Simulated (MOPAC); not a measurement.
# PM7 run of Si3NH7Cl (SMILES [SiH2]N([SiH3])[SiH2]Cl)

Wanted: the energy of Si3NH7Cl. 

The calculation is run with MOPAC 23.2.5.

11 further runs of the same task are left out: 11 set aside as unsound or not needed.

### Step 1. The structure to begin with

Si3NH7Cl: 12 atoms, total charge 0, spin state doublet. SMILES: `[SiH2]N([SiH3])[SiH2]Cl`. The shape was relaxed beforehand at PM7. This is one conformer, not always the lowest.

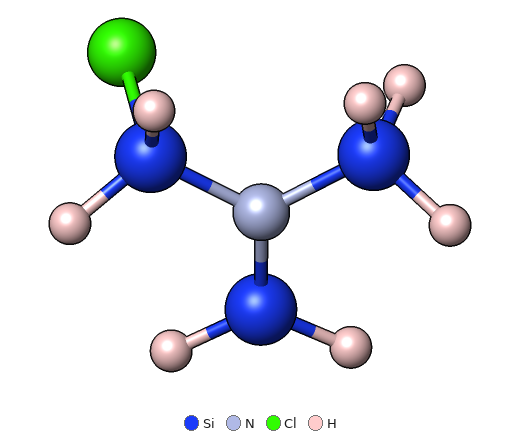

The structure, seen from a chosen angle (silicon blue, nitrogen light blue, chlorine green, hydrogen pink).

### Step 2. The energy at PM7

mol.mop reads:

```
PM7 1SCF RHF DOUBLET CHARGE=0 AUX(PRECISION=9) THREADS=1
energy of ClH7NSi3

Si    -1.217866 +1    -0.259476 +1    -1.436285 +1
N     -0.153806 +1     0.036284 +1    -0.048228 +1
Si     0.050309 +1    -1.245900 +1     1.224011 +1
Si     0.956295 +1     1.430329 +1    -0.087286 +1
Cl     2.689503 +1     0.854543 +1    -1.003271 +1
H     -2.005568 +1    -1.463960 +1    -1.471287 +1
H     -1.312700 +1     0.723703 +1    -2.484101 +1
H      0.529248 +1    -0.665482 +1     2.476112 +1
H      1.009417 +1    -2.274154 +1     0.821648 +1
H     -1.220473 +1    -1.907807 +1     1.508409 +1
H      1.301915 +1     1.904938 +1     1.253795 +1
H      0.413770 +1     2.573711 +1    -0.822787 +1
```

Started as:

```console
$ mopac mol.mop
```

mol.out:

```text
MOPAC v23.2.5
PM7 CALCULATION RESULTS
[...]
           Empirical Formula: H7 N Si3 Cl  =    12 atoms
      MOLECULAR POINT GROUP   :   C1
[...]
     SCF FIELD WAS ACHIEVED
[...]
          FINAL HEAT OF FORMATION =        -65.98280 KCAL/MOL =    -276.07202 KJ/MOL
          COSMO AREA              =        175.81 SQUARE ANGSTROMS
          COSMO VOLUME            =        187.63 CUBIC ANGSTROMS
          IONIZATION POTENTIAL    =          8.633713 EV          STATE:   1 DOUBLET A
          HOMO (SOMO) LUMO (EV)   =      -10.794 ( -4.855) -0.442
          NO. OF FILLED LEVELS    =         15
          AND NO. OF OPEN LEVELS  =          1
          MOLECULAR WEIGHT        =        140.7715         POINT GROUP:  C1
[...]
                             CARTESIAN COORDINATES
   1   Si       -1.217866000    -0.259476000    -1.436285000
   2    N       -0.153806000     0.036284000    -0.048228000
   3   Si        0.050309000    -1.245900000     1.224011000
   4   Si        0.956295000     1.430329000    -0.087286000
   5   Cl        2.689503000     0.854543000    -1.003271000
   6    H       -2.005568000    -1.463960000    -1.471287000
   7    H       -1.312700000     0.723703000    -2.484101000
   8    H        0.529248000    -0.665482000     2.476112000
   9    H        1.009417000    -2.274154000     0.821648000
  10    H       -1.220473000    -1.907807000     1.508409000
  11    H        1.301915000     1.904938000     1.253795000
  12    H        0.413770000     2.573711000    -0.822787000
[...]
              NET ATOMIC CHARGES AND DIPOLE CONTRIBUTIONS
  ATOM NO.   TYPE          CHARGE      No. of ELECS.   s-Pop       p-Pop       d-Pop
    1         Si           0.071498        3.9285     0.85554     2.92134     0.15162
    2          N          -0.695755        5.6958     1.57070     4.12506
    3         Si           0.158701        3.8413     0.89526     2.77266     0.17338
    4         Si           0.277210        3.7228     0.87578     2.63130     0.21571
    5         Cl          -0.252689        7.2527     1.98151     5.26822     0.00296
    6          H           0.051933        0.9481     0.94807
    7          H           0.053867        0.9461     0.94613
    8          H           0.053597        0.9464     0.94640
    9          H           0.053165        0.9468     0.94683
   10          H           0.055654        0.9443     0.94435
   11          H           0.083784        0.9162     0.91622
   12          H           0.089034        0.9110     0.91097
 DIPOLE           X         Y         Z       TOTAL
 POINT-CHG.    -1.928     0.134     2.096     2.851
 HYBRID         0.413    -0.119    -0.414     0.597
 SUM           -1.515     0.016     1.682     2.263
[...]
 * JOB ENDED NORMALLY *
[...]
```

Run time: 0.04 s. Hardware: 1 thread of Arm Neoverse V1, shared host.

### Step 3. Outcome

Level: PM7.

```
         quantity           value
    dipole moment          2.26 D
heat of formation  -66.0 kcal/mol
```
